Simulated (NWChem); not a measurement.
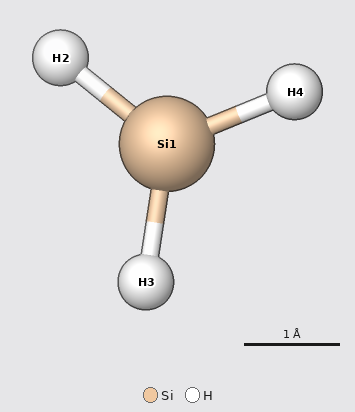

*The input geometry (ball-and-stick view, seen at a tilt; atoms are numbered from 1 in the order of the input).*

SiH3 (charge +1): energy and gradient calculation

The run: energy and gradient calculation of SiH3, charge +1, SMILES [SiH3+]. Method and program: HF/STO-3G, RHF (NWChem 7.3.0).

The geometry comes from this level: PBE0-D4/def2-TZVP.

The program's output
```
============================== echo of input deck ==============================
echo
start h3si
memory total 2200 mb
charge 1

geometry noautosym nocenter noautoz
  Si       0.000000       0.000000       0.000000
  H        0.686900       0.675400       1.113000
  H       -0.118400      -1.467200      -0.009900
  H       -0.568500       0.791700      -1.103100
end

basis spherical bse
  Si library STO-3G
  H library STO-3G
end

scf
  singlet
  rhf
  thresh 1e-08
  maxiter 80
end

task scf gradient
================================================================================

             Northwest Computational Chemistry Package (NWChem) 7.3.0
             --------------------------------------------------------

           Job information
           ---------------

    nwchem branch   = 7.3.0
    use scalapack   = T
    input           = h3si.nw
    prefix          = h3si.
    data base       = ./h3si.db
    status          = startup
    nproc           =        1

           Memory information
           ------------------

    heap     =     72089600 doubles =      550.0 Mbytes
    stack    =     72089597 doubles =      550.0 Mbytes
    global   =    144179200 doubles =     1100.0 Mbytes (distinct from heap & stack)
    total    =    288358397 doubles =     2200.0 Mbytes
    verify   = yes
    hardfail = no

           Directory information
           ---------------------

  0 permanent = .
  0 scratch   = .

                                NWChem Input Module
                                -------------------

 Scaling coordinates for geometry "geometry" by  1.889725989
 (inverse scale =  0.529177249)

                             Geometry "geometry" -> ""
                             -------------------------

 Output coordinates in angstroms (scale by  1.889725989 to convert to a.u.)

  No.       Tag          Charge          X              Y              Z
 ---- ---------------- ---------- -------------- -------------- --------------
    1 Si                  14.0000     0.00000000     0.00000000     0.00000000
    2 H                    1.0000     0.68690000     0.67540000     1.11300000
    3 H                    1.0000    -0.11840000    -1.46720000    -0.00990000
    4 H                    1.0000    -0.56850000     0.79170000    -1.10310000

      Atomic Mass
      -----------

      Si                27.976930
      H                  1.007825

 Effective nuclear repulsion energy (a.u.)      15.7214512258

            Nuclear Dipole moment (a.u.)
            ----------------------------
        X                 Y               Z
 ---------------- ---------------- ----------------
     0.0000000000    -0.0001889726     0.0000000000

            XYZ format geometry
            -------------------
     4
 geometry
 Si                    0.00000000     0.00000000     0.00000000
 H                     0.68690000     0.67540000     1.11300000
 H                    -0.11840000    -1.46720000    -0.00990000
 H                    -0.56850000     0.79170000    -1.10310000

 ==============================================================================
                                internuclear distances
 ------------------------------------------------------------------------------
       center one      |      center two      | atomic units |  angstroms
 ------------------------------------------------------------------------------
    2 H                |   1 Si               |     2.78166  |     1.47199
    3 H                |   1 Si               |     2.78168  |     1.47200
    4 H                |   1 Si               |     2.78169  |     1.47201
 ------------------------------------------------------------------------------
                         number of included internuclear distances:          3
 ==============================================================================

 ==============================================================================
                                 internuclear angles
 ------------------------------------------------------------------------------
        center 1       |       center 2       |       center 3       |  degrees
 ------------------------------------------------------------------------------
    2 H                |   1 Si               |   3 H                |   120.00
    2 H                |   1 Si               |   4 H                |   120.00
    3 H                |   1 Si               |   4 H                |   120.00
 ------------------------------------------------------------------------------
                            number of included internuclear angles:          3
 ==============================================================================

                      Basis "ao basis" -> "" (spherical)
                      -----
  [basis functions not shown]

 Summary of "ao basis" -> "" (spherical)
 ------------------------------------------------------------------------------
       Tag                 Description            Shells   Functions and Types
 ---------------- ------------------------------  ------  ---------------------
 Si                          STO-3G                  5        9   3s2p
 H                           STO-3G                  1        1   1s

                                 NWChem SCF Module
                                 -----------------

  ao basis        = "ao basis"
  functions       =    12
  atoms           =     4
  closed shells   =     8
  open shells     =     0
  charge          =   1.00
  wavefunction    = RHF
  input vectors   = atomic
  output vectors  = ./h3si.movecs
  use symmetry    = F
  symmetry adapt  = F

 Summary of "ao basis" -> "ao basis" (spherical)
 ------------------------------------------------------------------------------
       Tag                 Description            Shells   Functions and Types
 ---------------- ------------------------------  ------  ---------------------
 Si                          STO-3G                  5        9   3s2p
 H                           STO-3G                  1        1   1s

 Forming initial guess at       0.0s

      Superposition of Atomic Density Guess
      -------------------------------------

 Sum of atomic energies:        -286.85070429

 Renormalizing density from      17.00 to     16

      Non-variational initial energy
      ------------------------------

 Total energy =    -276.019087
 1-e energy   =    -407.535755
 2-e energy   =     115.795216
 HOMO         =      -0.676524
 LUMO         =      -0.336458

 Starting SCF solution at       0.0s

 ----------------------------------------------
         Quadratically convergent ROHF

 Convergence threshold     :          1.000E-08
 Maximum no. of iterations :           80
 Final Fock-matrix accuracy:          1.000E-10
 ----------------------------------------------

              iter       energy          gnorm     gmax       time
             ----- ------------------- --------- --------- --------
                 1     -287.0543272579  7.89D-01  4.12D-01      0.0
                 2     -287.0848177090  4.00D-02  2.55D-02      0.0
                 3     -287.0850356996  1.36D-04  1.27D-04      0.0
                 4     -287.0850357002  1.87D-09  1.19D-09      0.1

       Final RHF  results
       ------------------

         Total SCF energy =   -287.085035700243
      One-electron energy =   -424.843702365398
      Two-electron energy =    122.037215439375
 Nuclear repulsion energy =     15.721451225779

        Time for solution =      0.0s

             Final eigenvalues
             -----------------

              1
    1  -68.3918
    2   -6.3635
    3   -4.3868
    4   -4.3864
    5   -4.3864
    6   -0.9750
    7   -0.7474
    8   -0.7474
    9   -0.1394
   10    0.0921
   11    0.2727
   12    0.2727

                       ROHF Final Molecular Orbital Analysis
                       -------------------------------------

 Vector    2  Occ=2.000000D+00  E=-6.363480D+00
              MO Center=  5.0D-09,  1.1D-07,  2.1D-08, r^2= 1.0D-01
   Bfn.  Coefficient  Atom+Function         Bfn.  Coefficient  Atom+Function
  ----- ------------  ---------------      ----- ------------  ---------------
     2      1.038831  1 Si s                  1     -0.343928  1 Si s

 Vector    3  Occ=2.000000D+00  E=-4.386816D+00
              MO Center=  1.4D-08, -1.1D-09, -7.9D-09, r^2= 1.0D-01
   Bfn.  Coefficient  Atom+Function         Bfn.  Coefficient  Atom+Function
  ----- ------------  ---------------      ----- ------------  ---------------
     3      0.848218  1 Si px                 5     -0.483929  1 Si pz

 Vector    4  Occ=2.000000D+00  E=-4.386368D+00
              MO Center= -2.9D-04, -4.4D-04, -4.6D-04, r^2= 1.0D-01
   Bfn.  Coefficient  Atom+Function         Bfn.  Coefficient  Atom+Function
  ----- ------------  ---------------      ----- ------------  ---------------
     5      0.778038  1 Si pz                 3      0.471225  1 Si px
     4      0.355709  1 Si py

 Vector    5  Occ=2.000000D+00  E=-4.386368D+00
              MO Center=  2.9D-04,  4.4D-04,  4.6D-04, r^2= 1.0D-01
   Bfn.  Coefficient  Atom+Function         Bfn.  Coefficient  Atom+Function
  ----- ------------  ---------------      ----- ------------  ---------------
     4      0.907285  1 Si py                 5     -0.339660  1 Si pz

 Vector    6  Occ=2.000000D+00  E=-9.750212D-01
              MO Center=  7.0D-06, -1.4D-05,  1.2D-05, r^2= 1.8D+00
   Bfn.  Coefficient  Atom+Function         Bfn.  Coefficient  Atom+Function
  ----- ------------  ---------------      ----- ------------  ---------------
     6      0.707016  1 Si s                  2     -0.278108  1 Si s
    10      0.230092  2 H  s                 11      0.230085  3 H  s
    12      0.230085  4 H  s

 Vector    7  Occ=2.000000D+00  E=-7.473792D-01
              MO Center=  4.3D-02,  4.4D-01,  1.6D-02, r^2= 2.0D+00
   Bfn.  Coefficient  Atom+Function         Bfn.  Coefficient  Atom+Function
  ----- ------------  ---------------      ----- ------------  ---------------
    10      0.458742  2 H  s                 12     -0.449753  4 H  s
     9      0.445967  1 Si pz                 7      0.253310  1 Si px
     5     -0.183021  1 Si pz

 Vector    8  Occ=2.000000D+00  E=-7.473680D-01
              MO Center= -4.3D-02, -4.4D-01, -1.6D-02, r^2= 2.0D+00
   Bfn.  Coefficient  Atom+Function         Bfn.  Coefficient  Atom+Function
  ----- ------------  ---------------      ----- ------------  ---------------
    11     -0.524528  3 H  s                  8      0.511749  1 Si py
    12      0.270049  4 H  s                 10      0.254477  2 H  s
     4     -0.210016  1 Si py

 Vector    9  Occ=0.000000D+00  E=-1.394160D-01
              MO Center= -2.5D-06,  1.9D-07,  1.4D-06, r^2= 1.3D+00
   Bfn.  Coefficient  Atom+Function         Bfn.  Coefficient  Atom+Function
  ----- ------------  ---------------      ----- ------------  ---------------
     7      0.897611  1 Si px                 9     -0.512109  1 Si pz
     3     -0.299958  1 Si px                 5      0.171133  1 Si pz

 Vector   10  Occ=0.000000D+00  E= 9.211842D-02
              MO Center= -1.5D-05,  1.1D-04, -5.0D-05, r^2= 2.4D+00
   Bfn.  Coefficient  Atom+Function         Bfn.  Coefficient  Atom+Function
  ----- ------------  ---------------      ----- ------------  ---------------
     6      1.150225  1 Si s                 10     -0.686883  2 H  s
    11     -0.686797  3 H  s                 12     -0.686931  4 H  s
     2     -0.213899  1 Si s

 Vector   11  Occ=0.000000D+00  E= 2.726586D-01
              MO Center= -1.4D-02, -2.3D-01,  5.5D-03, r^2= 1.9D+00
   Bfn.  Coefficient  Atom+Function         Bfn.  Coefficient  Atom+Function
  ----- ------------  ---------------      ----- ------------  ---------------
     8      1.159449  1 Si py                11      0.882771  3 H  s
    10     -0.454847  2 H  s                 12     -0.427730  4 H  s
     4     -0.316791  1 Si py

 Vector   12  Occ=0.000000D+00  E= 2.726948D-01
              MO Center=  1.4D-02,  2.3D-01, -5.5D-03, r^2= 1.9D+00
   Bfn.  Coefficient  Atom+Function         Bfn.  Coefficient  Atom+Function
  ----- ------------  ---------------      ----- ------------  ---------------
     9      1.011780  1 Si pz                12      0.772263  4 H  s
    10     -0.756669  2 H  s                  7      0.571582  1 Si px
     5     -0.276441  1 Si pz                 3     -0.156169  1 Si px

 center of mass
 --------------
 x =   0.00000000 y =  -0.00000614 z =   0.00000000

 moments of inertia (a.u.)
 ------------------
          20.483129013771          -0.675056156645          -5.012713341232
          -0.675056156645          11.749821564258           0.385377410078
          -5.012713341232           0.385377410078          14.556807555613

  Mulliken analysis of the total density
  --------------------------------------

    Atom       Charge   Shell Charges
 -----------   ------   -------------------------------------------------------
    1 Si  14    13.02   2.00  1.99  5.89  1.31  1.83
    2 H    1     0.99   0.99
    3 H    1     0.99   0.99
    4 H    1     0.99   0.99

       Multipole analysis of the density wrt the origin
       ------------------------------------------------

     L   x y z        total         open         nuclear
     -   - - -        -----         ----         -------
     0   0 0 0      1.000000      0.000000     17.000000

     1   1 0 0     -0.000005      0.000000      0.000000
     1   0 1 0      0.000036      0.000000     -0.000189
     1   0 0 1     -0.000010      0.000000      0.000000

     2   2 0 0     -7.084457      0.000000      2.889143
     2   1 1 0     -0.081714      0.000000      0.669815
     2   1 0 1     -0.606458      0.000000      4.973793
     2   0 2 0     -8.141276      0.000000     11.554642
     2   0 1 1      0.046580      0.000000     -0.382385
     2   0 0 2     -7.801438      0.000000      8.769451

                              NWChem Gradients Module
                              -----------------------

  wavefunction    =   RHF

                         RHF ENERGY GRADIENTS

    atom               coordinates                        gradient
                 x          y          z           x          y          z
   1 Si      0.000000   0.000000   0.000000    0.000003   0.000009   0.000005
   2 H       1.298053   1.276321   2.103265    0.008917   0.008763   0.014449
   3 H      -0.223744  -2.772606  -0.018708   -0.001537  -0.019050  -0.000128
   4 H      -1.074309   1.496096  -2.084557   -0.007383   0.010277  -0.014326

                 ----------------------------------------
                 |  Time  |  1-e(secs)   |  2-e(secs)   |
                 ----------------------------------------
                 |  CPU   |       0.00   |       0.01   |
                 ----------------------------------------
                 |  WALL  |       0.00   |       0.01   |
                 ----------------------------------------

 Task  times  cpu:        0.1s     wall:        0.1s
 Total times  cpu:        0.1s     wall:        0.1s
```

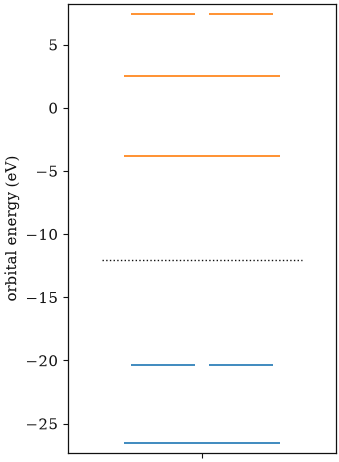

*Orbital energies near the frontier; the dotted line parts filled from empty levels, and levels within 0.02 eV of each other stand side by side.*

Highest filled −20.34 eV, lowest empty −3.79 eV, 16.55 eV apart.

The run was set up as follows.

Input
```
echo
start h3si
memory total 2200 mb
charge 1

geometry noautosym nocenter noautoz
  Si       0.000000       0.000000       0.000000
  H        0.686900       0.675400       1.113000
  H       -0.118400      -1.467200      -0.009900
  H       -0.568500       0.791700      -1.103100
end

basis spherical bse
  Si library STO-3G
  H library STO-3G
end

scf
  singlet
  rhf
  thresh 1e-08
  maxiter 80
end

task scf gradient
```

Run as:
```bash
nwchem h3si.nw > h3si.out
```

Summary

- outcome: converged
- total energy: −287.085036 hartree
- basis functions: 12
- largest force: 0.983 eV/Å
- HOMO: −20.34 eV
- LUMO: −3.79 eV
- hardware: 1 thread of Intel Xeon (Granite Rapids), 16 GiB of memory available, shared host
- wall time: 0.62 s
- peak memory: 0.099 GiB
